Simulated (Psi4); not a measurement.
# TPSSh/cc-pVDZ run of C3H10Si (trimethylsilane)

Aim: the vertical ionisation energy of C3H10Si (trimethylsilane) at TPSSh/cc-pVDZ, from 2 runs. Input form: a QCSchema input.

The calculation is run with Psi4 1.11.

1 further run of the same task is left out (set aside as unsound or not needed).

## 1. The molecule

C3H10Si: 14 atoms, total charge 0, spin state singlet. SMILES: `C[SiH](C)C`. Geometry: relaxed at PBE0-D4/def2-TZVP.

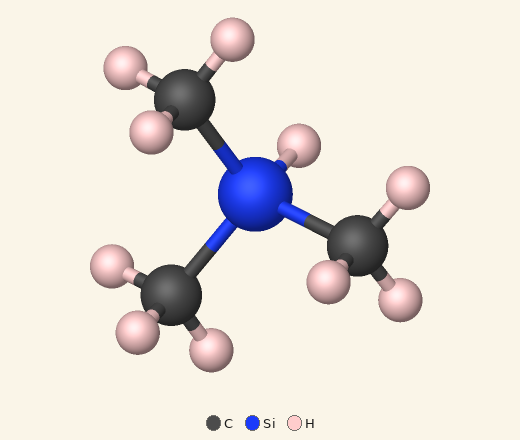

Viewed from a chosen angle; carbon dark grey, silicon blue, hydrogen pink.

## 2. A single-point energy at TPSSh/cc-pVDZ

c3h10si.json

```json
{
 "schema_name": "qcschema_input",
 "schema_version": 1,
 "molecule": {
  "schema_name": "qcschema_molecule",
  "schema_version": 2,
  "symbols": ["C", "Si", "C", "C", "H", "H", "H", "H", "H", "H", "H", "H", "H", "H"],
  "geometry": [-1.80808996, 2.0458175, -1.96229161, -0.64023921, -0.02759, 0.65932544, 2.34212656, 1.29276164, 2.03674682, -0.09694295, -3.31968188, -0.52458797, -3.5679919, 1.31751705, -2.7607009, -2.16543717, 3.96596822, -1.29087192, -0.41876331, 2.15674443, -3.48824545, -2.60687719, -0.11206076, 2.68416699, 3.83425431, 1.38611411, 0.61000359, 3.02696331, 0.11999761, 3.59274731, 2.04430572, 3.20138503, 2.76712596, -1.83076667, -4.12716186, -1.30353308, 1.3358474, -3.33971298, -2.01388113, 0.55161106, -4.56009811, 0.99399594],
  "molecular_charge": 0,
  "molecular_multiplicity": 1,
  "fix_symmetry": "c1",
  "fix_com": true,
  "fix_orientation": true
 },
 "driver": "energy",
 "model": {
  "method": "tpssh",
  "basis": "cc-pVDZ"
 },
 "keywords": {
  "reference": "rks",
  "puream": true,
  "e_convergence": 1e-09,
  "d_convergence": 1e-08,
  "scf_type": "pk",
  "dft_radial_points": 99,
  "dft_spherical_points": 590,
  "scf_properties": ["MULLIKEN_CHARGES", "LOWDIN_CHARGES", "DIPOLE"]
 }
}
```

Command:

```
$ psi4 --qcschema c3h10si.json -n 1 --memory 1600MB
```

stdout:

```text
Psi4 1.11 release

   => Loading Basis Set <=

    Name: CC-PVDZ
    Role: ORBITAL
    Keyword: BASIS

         ---------------------------------------------------------
                                   SCF
                              RKS Reference
                        1 Threads,   1525 MiB Core
         ---------------------------------------------------------

  ==> Geometry <==

    Molecular point group: c1
    Full point group: C1

    Geometry (in Bohr), charge = 0, multiplicity = 1:

       Center              X                  Y                   Z               Mass
    ------------   -----------------  -----------------  -----------------  -----------------
         C           -1.808089960000     2.045817500000    -1.962291610000    12.000000000000
         SI          -0.640239210000    -0.027590000000     0.659325440000    27.976926534650
         C            2.342126560000     1.292761640000     2.036746820000    12.000000000000
         C           -0.096942950000    -3.319681880000    -0.524587970000    12.000000000000
         H           -3.567991900000     1.317517050000    -2.760700900000     1.007825032230
         H           -2.165437170000     3.965968220000    -1.290871920000     1.007825032230
         H           -0.418763310000     2.156744430000    -3.488245450000     1.007825032230
         H           -2.606877190000    -0.112060760000     2.684166990000     1.007825032230
         H            3.834254310000     1.386114110000     0.610003590000     1.007825032230
         H            3.026963310000     0.119997610000     3.592747310000     1.007825032230
         H            2.044305720000     3.201385030000     2.767125960000     1.007825032230
         H           -1.830766670000    -4.127161860000    -1.303533080000     1.007825032230
         H            1.335847400000    -3.339712980000    -2.013881130000     1.007825032230
         H            0.551611060000    -4.560098110000     0.993995940000     1.007825032230

  Running in c1 symmetry.

  Rotational constants: A =      0.17551  B =      0.17551  C =      0.10499 [cm^-1]
  Rotational constants: A =   5261.78758  B =   5261.77080  C =   3147.46440 [MHz]
  Nuclear repulsion =  175.332631918618233

  Charge       = 0
  Multiplicity = 1
  Electrons    = 42
  Nalpha       = 21
  Nbeta        = 21

  ==> Algorithm <==

  SCF Algorithm Type is PK.
  DIIS enabled.
  MOM disabled.
  Fractional occupation disabled.
  Guess Type is SAD.
  Energy threshold   = 1.00e-09
  Density threshold  = 1.00e-08
  Integral threshold = 1.00e-12

  ==> Primary Basis <==

  Basis Set: CC-PVDZ
    Blend: CC-PVDZ
    Number of shells: 56
    Number of basis functions: 110
    Number of Cartesian functions: 114
    Spherical Harmonics?: true
    Max angular momentum: 2

  ==> DFT Potential <==

   => LibXC <=

    Version 7.1.2

   => Composite Functional: TPSSH <=

    TPSSh Hyb-GGA Exchange-Correlation Functional

    Deriv               =              1
    GGA                 =           TRUE
    Meta                =           TRUE

    Exchange Hybrid     =           TRUE
    MP2 Hybrid          =          FALSE

   => Exchange Functionals <=

    0.9000   Tao, Perdew, Staroverov & Scuseria

   => Exact (HF) Exchange <=

    0.1000               HF

   => Correlation Functionals <=

    1.0000   Tao, Perdew, Staroverov & Scuseria

   => LibXC Density Thresholds  <==

    XC_HYB_MGGA_XC_TPSSH:  1.00E-15

   => Molecular Quadrature <=

    Radial Scheme          =       TREUTLER
    Pruning Scheme         =           NONE
    Nuclear Scheme         =       TREUTLER

    Blocking Scheme        =         OCTREE
    BS radius alpha        =              1
    Pruning alpha          =              1
    Radial Points          =             99
    Spherical Points       =            590
    Total Points           =         767289
    Total Blocks           =           5340
    Max Points             =            256
    Max Functions          =            110
    Weights Tolerance      =       1.00E-15

  ==> Integral Setup <==

  Using in-core PK algorithm.
   Calculation information:
      Number of atoms:                  14
      Number of AO shells:              56
      Number of primitives:            166
      Number of atomic orbitals:       114
      Number of basis functions:       110

      Integral cutoff                 1.00e-12
      Number of threads:                 1

  Performing in-core PK
  Using 37277130 doubles for integral storage.
  We computed 1242298 shell quartets total.
  Whereas there are 1274406 unique shell quartets.

  ==> DiskJK: Disk-Based J/K Matrices <==

    J tasked:                  Yes
    K tasked:                  Yes
    wK tasked:                  No
    Memory [MiB]:             1117
    Schwarz Cutoff:          1E-12

  Cached 0.5% of DFT collocation blocks in 0.028 [GiB].

  Minimum eigenvalue in the overlap matrix is 4.2435669171E-03.
  Reciprocal condition number of the overlap matrix is 7.7556367916E-04.
    Using symmetric orthogonalization.

  ==> Pre-Iterations <==

  SCF Guess: Superposition of Atomic Densities via on-the-fly atomic UHF (no occupation information).

   -------------------------
    Irrep   Nso     Nmo
   -------------------------
     A        110     110
   -------------------------
    Total     110     110
   -------------------------

  ==> Iterations <==

                        Total Energy        Delta E     RMS |[F,P]|

   @RKS iter SAD:  -409.13332073825006   -4.09133e+02   0.00000e+00
   @RKS iter   1:  -409.30149925754296   -1.68179e-01   9.57269e-03 ADIIS/DIIS
   @RKS iter   2:  -409.00367856627446    2.97821e-01   1.08512e-02 ADIIS/DIIS
   @RKS iter   3:  -409.88651205905961   -8.82833e-01   5.89468e-04 ADIIS/DIIS
   @RKS iter   4:  -409.88904838309804   -2.53632e-03   2.67054e-04 ADIIS/DIIS
   @RKS iter   5:  -409.88962777177693   -5.79389e-04   2.08123e-05 DIIS
   @RKS iter   6:  -409.88963043787430   -2.66610e-06   8.32812e-06 DIIS
   @RKS iter   7:  -409.88963104985385   -6.11980e-07   2.21078e-06 DIIS
   @RKS iter   8:  -409.88963108832445   -3.84706e-08   1.30169e-07 DIIS
   @RKS iter   9:  -409.88963108848299   -1.58536e-10   2.19480e-08 DIIS
   @RKS iter  10:  -409.88963108848441   -1.42109e-12   1.49334e-08 DIIS
   @RKS iter  11:  -409.88963108848577   -1.36424e-12   1.15687e-09 DIIS
  Energy and wave function converged.

  ==> Post-Iterations <==

   Electrons on quadrature grid:
      Ntotal   =   41.9999963076 ; deviation = -3.692e-06

    Orbital Energies [Eh]
    ---------------------

    Doubly Occupied:

       1A    -65.981458     2A    -10.100664     3A    -10.100661
       4A    -10.100656     5A     -5.200261     6A     -3.547982
       7A     -3.547732     8A     -3.547732     9A     -0.694473
      10A     -0.659751    11A     -0.659739    12A     -0.455735
      13A     -0.399799    14A     -0.389186    15A     -0.389171
      16A     -0.372404    17A     -0.372390    18A     -0.362902
      19A     -0.292361    20A     -0.285211    21A     -0.285193

    Virtual:

      22A      0.056111    23A      0.076022    24A      0.076028
      25A      0.096869    26A      0.118512    27A      0.118517
      28A      0.128751    29A      0.142419    30A      0.142449
      31A      0.155747    32A      0.155788    33A      0.166068
      34A      0.169660    35A      0.326454    36A      0.326468
      37A      0.336923    38A      0.375317    39A      0.375325
      40A      0.425954    41A      0.495812    42A      0.498014
      43A      0.498036    44A      0.544902    45A      0.544920
      46A      0.556240    47A      0.566848    48A      0.568530
      49A      0.568568    50A      0.634135    51A      0.648376
      52A      0.656756    53A      0.656762    54A      0.681818
      55A      0.681838    56A      0.693822    57A      0.726217
      58A      0.750065    59A      0.750074    60A      0.855284
      61A      0.855298    62A      0.916423    63A      0.973756
      64A      1.016627    65A      1.016656    66A      1.162334
      67A      1.162361    68A      1.189962    69A      1.190013
      70A      1.216779    71A      1.293444    72A      1.437786
      73A      1.437796    74A      1.438037    75A      1.526260
      76A      1.526291    77A      1.602995    78A      1.621989
      79A      1.621994    80A      1.674227    81A      1.674233
      82A      1.677400    83A      1.685223    84A      1.700240
      85A      1.700295    86A      1.721828    87A      1.739020
      88A      1.756496    89A      1.756535    90A      1.902450
      91A      1.902511    92A      1.976943    93A      2.007225
      94A      2.007263    95A      2.028127    96A      2.133997
      97A      2.134008    98A      2.167712    99A      2.198390
     100A      2.198433   101A      2.246331   102A      2.437356
     103A      2.454529   104A      2.454562   105A      2.492381
     106A      2.492442   107A      2.495198   108A      2.502444
     109A      2.551880   110A      2.551915

    Final Occupation by Irrep:
              A
    DOCC [    21 ]
    NA   [    21 ]
    NB   [    21 ]

  @RKS Final Energy:  -409.88963108848577

   => Energetics <=

    Nuclear Repulsion Energy =            175.3326319186182332
    One-Electron Energy =                -909.5818156184775489
    Two-Electron Energy =                 361.4505837565308184
    DFT Exchange-Correlation Energy =     -37.0910311451573591
    Empirical Dispersion Energy =           0.0000000000000000
    VV10 Nonlocal Energy =                  0.0000000000000000
    Total Energy =                       -409.8896310884857712

Computation Completed

Properties will be evaluated at   0.000000,   0.000000,   0.000000 [a0]

Properties computed using the SCF density matrix

 Multipole Moments:

 ------------------------------------------------------------------------------------
     Multipole            Electronic (a.u.)      Nuclear  (a.u.)        Total (a.u.)
 ------------------------------------------------------------------------------------

 L = 1.  Multiply by 2.5417464519 to convert [e a0] to [Debye]
 Dipole X            :          6.3066231           -6.1376415            0.1689816
 Dipole Y            :          0.2713017           -0.2641837            0.0071180
 Dipole Z            :         -6.4943934            6.3205669           -0.1738265
 Magnitude           :                                                    0.2425306

 ------------------------------------------------------------------------------------
  Mulliken Charges: (a.u.)
   Center  Symbol    Alpha    Beta     Spin     Total
       1     C     3.10728  3.10728  0.00000 -0.21457
       2    SI     6.83621  6.83621  0.00000  0.32759
       3     C     3.10726  3.10726  0.00000 -0.21453
       4     C     3.10726  3.10726  0.00000 -0.21453
       5     H     0.47690  0.47690  0.00000  0.04620
       6     H     0.47690  0.47690  0.00000  0.04620
       7     H     0.47924  0.47924  0.00000  0.04151
       8     H     0.54288  0.54288  0.00000 -0.08575
       9     H     0.47924  0.47924  0.00000  0.04152
      10     H     0.47690  0.47690  0.00000  0.04621
      11     H     0.47689  0.47689  0.00000  0.04621
      12     H     0.47690  0.47690  0.00000  0.04621
      13     H     0.47924  0.47924  0.00000  0.04152
      14     H     0.47690  0.47690  0.00000  0.04621

   Total alpha = 21.00000, Total beta = 21.00000, Total charge =  0.00000

  Lowdin Charges: (a.u.)
   Center  Symbol    Alpha    Beta     Spin     Total
       1     C     3.10574  3.10574  0.00000 -0.21149
       2    SI     6.79205  6.79205  0.00000  0.41591
       3     C     3.10574  3.10574  0.00000 -0.21147
       4     C     3.10574  3.10574  0.00000 -0.21148
       5     H     0.48246  0.48246  0.00000  0.03507
       6     H     0.48246  0.48246  0.00000  0.03508
       7     H     0.48342  0.48342  0.00000  0.03316
       8     H     0.54572  0.54572  0.00000 -0.09145
       9     H     0.48342  0.48342  0.00000  0.03316
      10     H     0.48245  0.48245  0.00000  0.03509
      11     H     0.48246  0.48246  0.00000  0.03508
      12     H     0.48246  0.48246  0.00000  0.03507
      13     H     0.48341  0.48341  0.00000  0.03317
      14     H     0.48246  0.48246  0.00000  0.03509

  Total alpha = 21.00000, Total beta = 21.00000, Total charge =  0.00000

	total time  =         66 seconds =       1.10 minutes

    Psi4 run time: 0:01:06.50
```

The result, in JSON:

```text
{
 "driver": "energy",
 "model": {
  "method": "tpssh",
  "basis": "cc-pVDZ"
 },
 "success": true,
 "return_result": -409.88963108848577,
 "properties": {
  "calcinfo_nbasis": 110,
  "calcinfo_nmo": 110,
  "calcinfo_nalpha": 21,
  "calcinfo_nbeta": 21,
  "calcinfo_natom": 14,
  "nuclear_repulsion_energy": 175.33263191861823,
  "return_energy": -409.88963108848577,
  "scf_one_electron_energy": -909.5818156184775,
  "scf_two_electron_energy": 361.4505837565308,
  "scf_xc_energy": -37.09103114515736,
  "scf_dipole_moment": [0.1689815934363219, 0.00711796066224224, -0.17382652005578692],
  "scf_total_energy": -409.88963108848577,
  "scf_iterations": 11
 }
}
```

It took 68 s on 1 thread of Intel Xeon 6975P-C (Granite Rapids), shared host; peak memory 0.68 GiB.

(Part 1 of 2 ends here.)
